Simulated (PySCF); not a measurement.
**Two runs on C₃H₈N₂Si**

System: C₃H₈N₂Si.
Method of the first run: GIAO mPW1PW91/pcSseg-1 NMR shielding, non-relativistic, gas phase (PySCF 2.14.0).

The geometry comes from this level: PBE0-D3(BJ)/def2-SVP. Text and figures count atoms from 1; the logs count them from 0 in places.

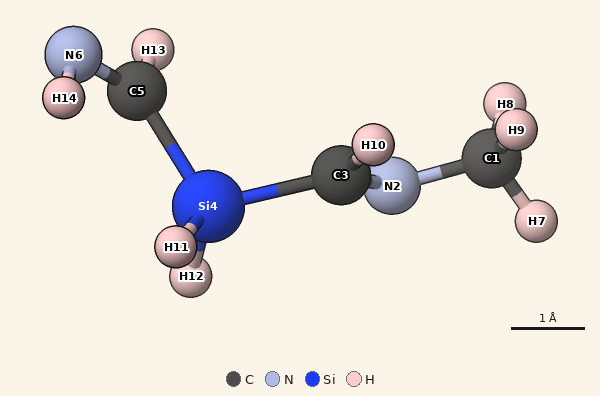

The input geometry (ball-and-stick view, seen at a tilt; atoms are numbered from 1 in the order of the input).

Input, the first run:
```
{"job": {"kind": "nmr", "xc": "mPW1PW91", "basis": "pcSseg-1", "pop": false}, "charge": 0, "multiplicity": 1}
C     -2.741519     0.220844     0.133991
N     -1.430225    -0.100169    -0.352462
C     -0.547003     0.811227    -0.405139
Si     1.199027     0.372987    -0.978083
C      2.291290     0.103148     0.557197
N      3.338136     0.753219     0.876036
H     -3.485457    -0.028842    -0.640067
H     -2.972933    -0.421564     0.999190
H     -2.865774     1.282289     0.427963
H     -0.779560     1.850425    -0.072009
H      1.807473     1.509345    -1.741208
H      1.149138    -0.861849    -1.811421
H      1.977449    -0.695151     1.259065
H      3.549677     1.470127     0.169603
```

The first line tells a small driver script what to run in PySCF; the rest is the geometry in Å.

Launched with:
```bash
OMP_NUM_THREADS=1 python <driver script> task.json out
```

Hardware: 1 CPU thread, shared host.

Output (the first run):
```
coarse grid: 11968 points
cycle   1  E = -517.9136235585  dE =  4.267e-01  |g| = 3.876e-01  |ddm| = 3.270e+00
cycle   2  E = -517.8618886895  dE =  5.173e-02  |g| = 6.234e-01  |ddm| = 8.669e-01
cycle   3  E = -517.9498828505  dE = -8.799e-02  |g| = 1.054e-01  |ddm| = 5.295e-01
cycle   4  E = -517.9522380812  dE = -2.355e-03  |g| = 3.451e-02  |ddm| = 9.626e-02
cycle   5  E = -517.9525184495  dE = -2.804e-04  |g| = 6.465e-03  |ddm| = 2.896e-02
cycle   6  E = -517.9525227077  dE = -4.258e-06  |g| = 5.043e-03  |ddm| = 8.545e-03
cycle   7  E = -517.9525284410  dE = -5.733e-06  |g| = 6.575e-04  |ddm| = 3.714e-03
final grid: 110512 points
cycle   8  E = -517.9842623608  dE = -1.932e-05  |g| = 4.938e-03  |ddm| = 1.740e-02
cycle   9  E = -517.9842583637  dE =  3.997e-06  |g| = 6.552e-03  |ddm| = 9.697e-03
cycle  10  E = -517.9842680209  dE = -9.657e-06  |g| = 1.527e-03  |ddm| = 5.645e-03
cycle  11  E = -517.9842685620  dE = -5.411e-07  |g| = 1.686e-04  |ddm| = 1.080e-03
cycle  12  E = -517.9842685679  dE = -5.850e-09  |g| = 3.548e-05  |ddm| = 1.380e-04
cycle  13  E = -517.9842685682  dE = -2.717e-10  |g| = 9.478e-06  |ddm| = 4.337e-05
converged SCF energy = -517.9842685682

GIAO shielding tensors (ppm)
atom      isotropic    diamagn.    paramagn.     s11        s22        s33       span
  0 C      125.256     246.443    -121.187     93.002    108.504    174.261     81.259
  1 N     -200.709     327.723    -528.432   -654.948   -209.451    262.272    917.220
  2 C        7.721     260.306    -252.585    -80.885     -3.657    107.704    188.589
  3 Si     394.922     881.882    -486.960    356.837    397.172    430.758     73.921
  4 C       -8.888     258.757    -267.645   -135.223    -21.466    130.025    265.248
  5 N     -196.999     317.434    -514.434   -668.408   -145.148    222.557    890.965
  6 H       27.125      27.475      -0.350     24.919     26.270     30.185      5.266
  7 H       27.151      28.948      -1.797     24.966     26.280     30.206      5.240
  8 H       28.509      29.136      -0.628     26.771     27.409     31.346      4.575
  9 H       22.899      32.417      -9.518     21.438     23.057     24.201      2.763
 10 H       27.191      29.968      -2.777     25.369     25.653     30.552      5.183
 11 H       26.825      29.176      -2.351     24.353     25.583     30.538      6.186
 12 H       22.296      31.179      -8.882     17.702     22.487     26.700      8.999
 13 H       18.649      31.606     -12.958      4.209     24.824     26.913     22.703
```

For the second run the input was changed thus:
```diff
-"xc": "mPW1PW91"
+"xc": "PBE0"
```

Predict how the results change.

The total energies belong to different methods, so their difference says nothing on which is more stable or more accurate. Of all shieldings, the largest change is that of Si4, by +1.4 ppm. The functional changes from mPW1PW91 to PBE0. The number of SCF iterations is the same.

Output (the second run):
```
coarse grid: 11968 points
cycle   1  E = -517.5673192233  dE =  4.265e-01  |g| = 3.780e-01  |ddm| = 3.270e+00
cycle   2  E = -517.5194505649  dE =  4.787e-02  |g| = 6.034e-01  |ddm| = 8.486e-01
cycle   3  E = -517.6017458728  dE = -8.230e-02  |g| = 1.054e-01  |ddm| = 5.153e-01
cycle   4  E = -517.6040822347  dE = -2.336e-03  |g| = 3.422e-02  |ddm| = 9.498e-02
cycle   5  E = -517.6043571595  dE = -2.749e-04  |g| = 6.312e-03  |ddm| = 2.842e-02
cycle   6  E = -517.6043611791  dE = -4.020e-06  |g| = 4.941e-03  |ddm| = 8.390e-03
cycle   7  E = -517.6043666822  dE = -5.503e-06  |g| = 6.450e-04  |ddm| = 3.656e-03
final grid: 110512 points
cycle   8  E = -517.6354992105  dE = -1.945e-05  |g| = 7.020e-03  |ddm| = 1.903e-02
cycle   9  E = -517.6354924632  dE =  6.747e-06  |g| = 8.926e-03  |ddm| = 1.360e-02
cycle  10  E = -517.6355105824  dE = -1.812e-05  |g| = 2.115e-03  |ddm| = 7.912e-03
cycle  11  E = -517.6355116113  dE = -1.029e-06  |g| = 2.130e-04  |ddm| = 1.479e-03
cycle  12  E = -517.6355116203  dE = -9.030e-09  |g| = 4.470e-05  |ddm| = 1.818e-04
cycle  13  E = -517.6355116207  dE = -4.084e-10  |g| = 1.382e-05  |ddm| = 5.513e-05
converged SCF energy = -517.6355116207

GIAO shielding tensors (ppm)
atom      isotropic    diamagn.    paramagn.     s11        s22        s33       span
  0 C      126.088     246.586    -120.499     93.555    109.227    175.481     81.925
  1 N     -200.401     327.496    -527.897   -656.273   -207.571    262.642    918.916
  2 C        8.617     260.184    -251.567    -79.606     -2.629    108.087    187.693
  3 Si     396.287     881.855    -485.569    357.456    398.996    432.408     74.951
  4 C       -8.101     258.594    -266.694   -134.018    -20.847    130.564    264.582
  5 N     -197.377     317.492    -514.868   -670.521   -144.545    222.936    893.457
  6 H       27.054      27.457      -0.402     24.838     26.199     30.126      5.288
  7 H       27.080      28.906      -1.826     24.886     26.207     30.147      5.261
  8 H       28.455      29.101      -0.646     26.675     27.385     31.305      4.630
  9 H       22.819      32.331      -9.512     21.375     22.933     24.149      2.773
 10 H       27.113      29.906      -2.793     25.302     25.568     30.467      5.166
 11 H       26.741      29.096      -2.355     24.273     25.498     30.452      6.179
 12 H       22.214      31.088      -8.875     17.602     22.398     26.641      9.038
 13 H       18.531      31.604     -13.073      3.970     24.770     26.853     22.883
```

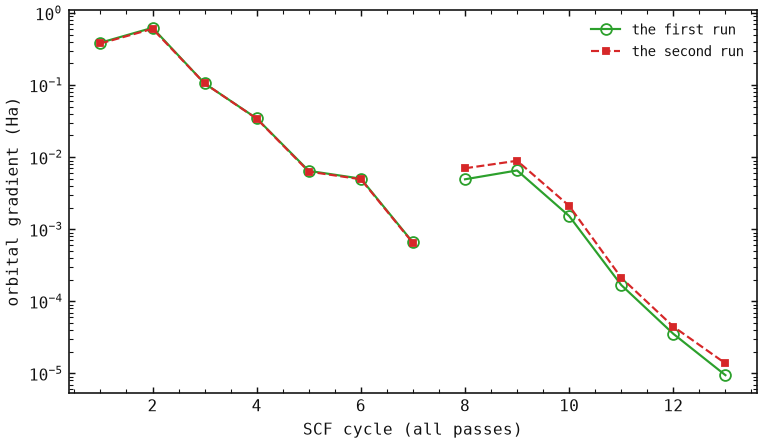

Convergence of the two runs: orbital gradient against the SCF cycle. A break in a curve parts two SCF passes (coarse and final grid). The first run takes 13 cycles in all, and the second run takes 13.

The two runs side by side:

| quantity | the first run | the second run |
| --- | --- | --- |
| outcome | converged | converged |
| total energy (hartree) | −517.984269 | −517.635512 |
| HOMO (eV) | −7.11 | −7.06 |
| LUMO (eV) | −1.34 | −1.33 |
| dipole moment (D) | 2.55 | 2.54 |
| shielding of C1 (ppm) | 125.3 | 126.1 |
| shielding of N2 (ppm) | −200.7 | −200.4 |
| shielding of C3 (ppm) | 7.7 | 8.6 |
| shielding of Si4 (ppm) | 394.9 | 396.3 |
| shielding of C5 (ppm) | −8.9 | −8.1 |
| shielding of N6 (ppm) | −197.0 | −197.4 |
| shielding of H14 (ppm) | 18.6 | 18.5 |
| SCF iterations | 13 | 13 |
| basis functions | 149 | 149 |
| wall time (shared host) | 11 s | 11 s |

Hardware for the timed runs behind this: one thread of Arm Neoverse V2. The machines were shared with other jobs.
